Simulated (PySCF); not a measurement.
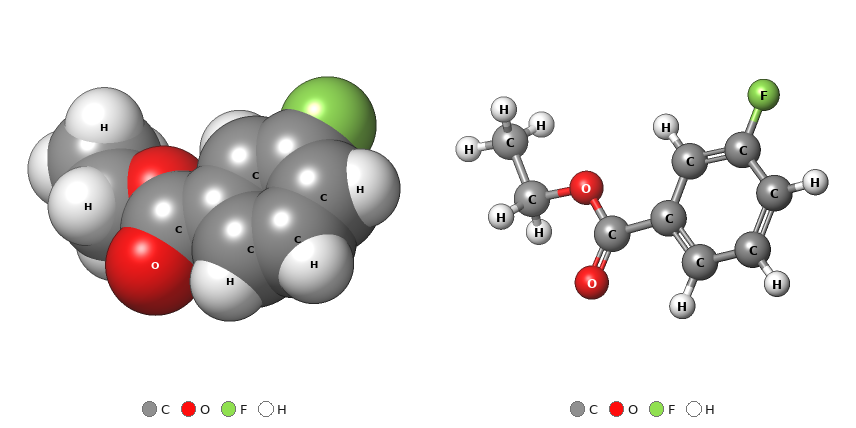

The same structure drawn twice, from different directions.

Computed geometry: GFN2-xTB optimisation. No frequency run is at hand to confirm it as a minimum.

Identify the structure.

Formula C9H9FO2. SMILES: `CCOC(=O)c1cccc(F)c1`. Independent rings (smallest set): 1 of 6 members, 1 of them aromatic. Among its groups: ester, C–F bond. This geometry has Cs symmetry. Coordination: 2 C tetrahedral; 1 O bent; 7 C trigonal planar.

More results for the same structure follow; atom numbers are the same in all pictures, views and colours differ.

Geometry

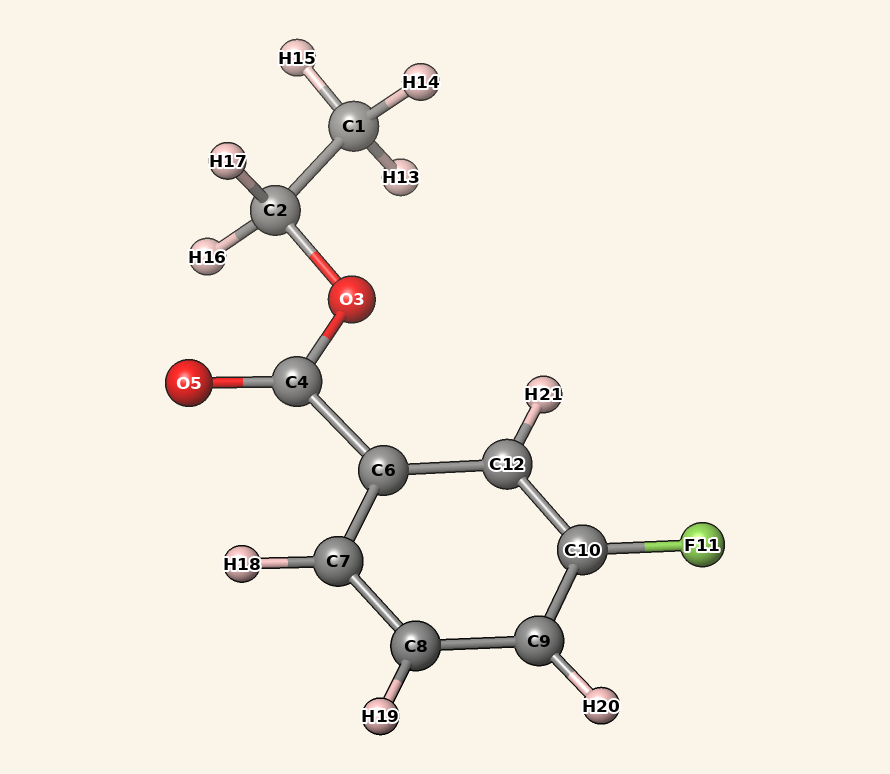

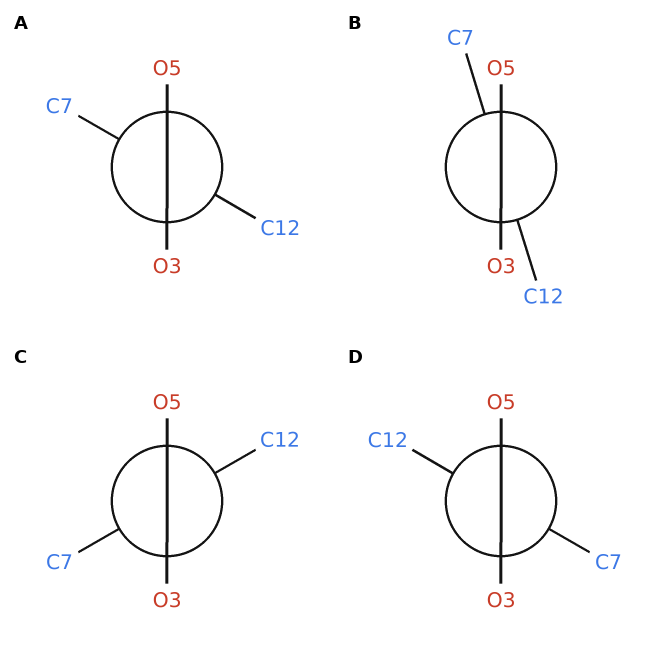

Atoms fade into the background with distance from the viewer. Bonds that would overlap in a projection are set slightly apart. No frequency run is at hand to confirm it as a minimum.

Question: Which Newman projection shows the view along C4–C6, with C4 in front?

Answer: B. The torsion angle O3–C4–C6–C7 is 180°, antiperiplanar (anti).

Charges

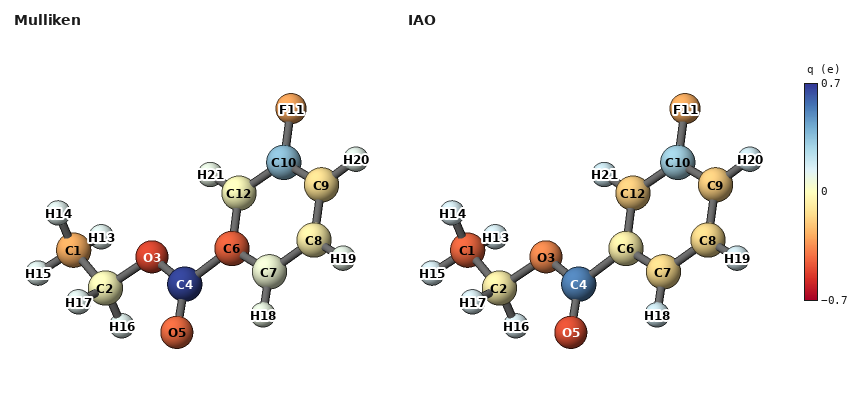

Atomic charges of one calculation by 2 schemes, on one colour scale. No frequency run is at hand to confirm it as a minimum. Level of theory: PBE0/pcSseg-1 (PySCF 2.14.0).

Question: On which atom do the schemes disagree most?

Answer: On C6 (from −0.44 to −0.05 e).

List the charges (e), one line for each set of equivalent atoms.

```json
{"atom": "C1", "Mulliken": "−0.26", "IAO": "−0.43"}
{"atom": "C2", "Mulliken": "0.00", "IAO": "−0.05"}
{"atom": "O3", "Mulliken": "−0.49", "IAO": "−0.34"}
{"atom": "C4", "Mulliken": "0.66", "IAO": "0.51"}
{"atom": "O5", "Mulliken": "−0.42", "IAO": "−0.47"}
{"atom": "C6", "Mulliken": "−0.44", "IAO": "−0.05"}
{"atom": "C7", "Mulliken": "0.06", "IAO": "−0.14"}
{"atom": "C8", "Mulliken": "−0.06", "IAO": "−0.14"}
{"atom": "C9", "Mulliken": "−0.12", "IAO": "−0.18"}
{"atom": "C10", "Mulliken": "0.34", "IAO": "0.29"}
{"atom": "F11", "Mulliken": "−0.29", "IAO": "−0.27"}
{"atom": "C12", "Mulliken": "0.00", "IAO": "−0.18"}
{"atom": "H13, H14", "Mulliken": "0.12", "IAO": "0.15"}
{"atom": "H15", "Mulliken": "0.12", "IAO": "0.15"}
{"atom": "H16, H17", "Mulliken": "0.13", "IAO": "0.15"}
{"atom": "H18", "Mulliken": "0.09", "IAO": "0.18"}
{"atom": "H19", "Mulliken": "0.10", "IAO": "0.16"}
{"atom": "H20", "Mulliken": "0.11", "IAO": "0.17"}
{"atom": "H21", "Mulliken": "0.10", "IAO": "0.18"}
```

Quadrupole coupling

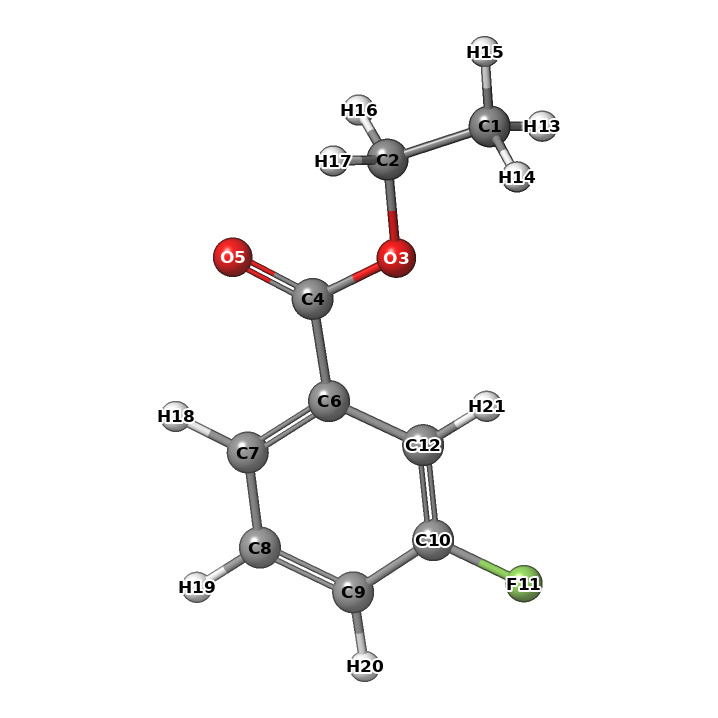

No frequency run is at hand to confirm it as a minimum. Electric field gradients from the ground-state density, PBE0/pcSseg-1 (PySCF 2.14.0), non-relativistic apart from any core potentials.

Give the largest field-gradient component, the quadrupole coupling constant and the asymmetry for 17O at O3 (Q = −25.6 mb), 17O at O5 (Q = −25.6 mb), 2H at H13 (Q = 2.86 mb), 2H at H15 (Q = 2.86 mb), 2H at H16 (Q = 2.86 mb), 2H at H18 (Q = 2.86 mb).

```tsv
atom	V_zz (a.u.)	e²qQ/h (MHz)	η
O3	1.676	−10.08	0.40
O5	−1.606	9.66	0.13
H13	0.315	0.211	0.02
H15	0.317	0.213	0.03
H16	0.286	0.192	0.10
H18	0.322	0.217	0.04
```

NMR shielding

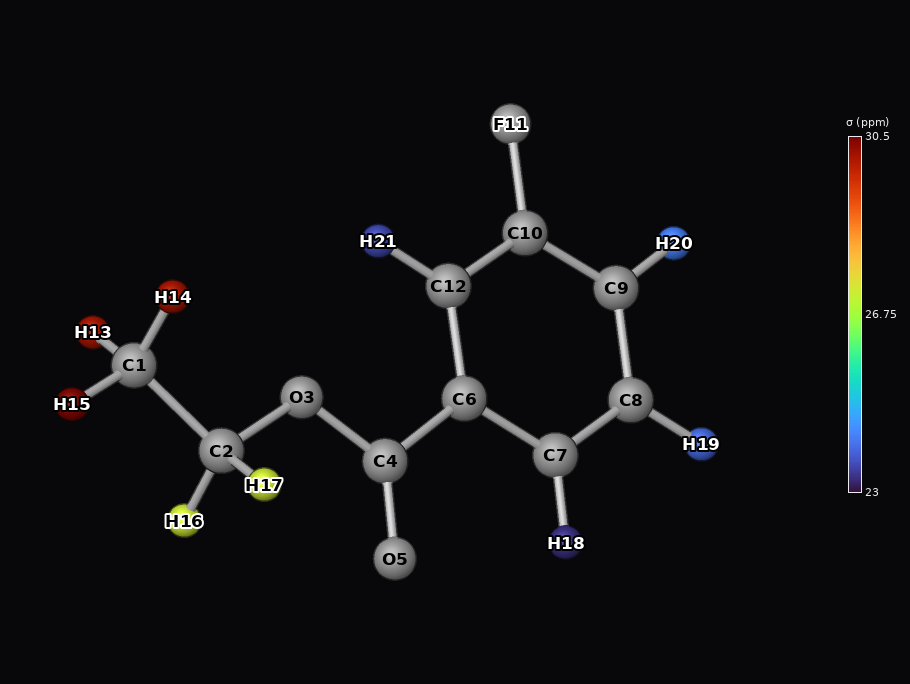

Atoms are coloured by their isotropic NMR shieldings (H only, the others grey). No frequency run is at hand to confirm it as a minimum. Properties computed with GIAO PBE0/pcSseg-1 NMR shielding, non-relativistic, gas phase (PySCF 2.14.0).

Question: Which H atom is the most shielded (lowest chemical shift)?

Answer: H15 (30.40 ppm).

Question: Which H atom is the least shielded (highest chemical shift)?

Answer: H18 (23.33 ppm).

Question: How wide is the range of H shifts?

Answer: 7.07 ppm.

Give the isotropic NMR shieldings of the H atoms atom by atom.

| atom | σ (ppm) |
| --- | --- |
| H13 | 30.06 |
| H14 | 30.05 |
| H15 | 30.40 |
| H16 | 27.26 |
| H17 | 27.26 |
| H18 | 23.33 |
| H19 | 23.95 |
| H20 | 24.19 |
| H21 | 23.59 |

Mulliken values depend strongly on the basis set and can even reverse the polarity of a bond.

Run time: the PBE0/pcSseg-1 NMR shielding run behind this (21 atoms in its input) needed 64 s of wall time on one thread (processor not recorded).
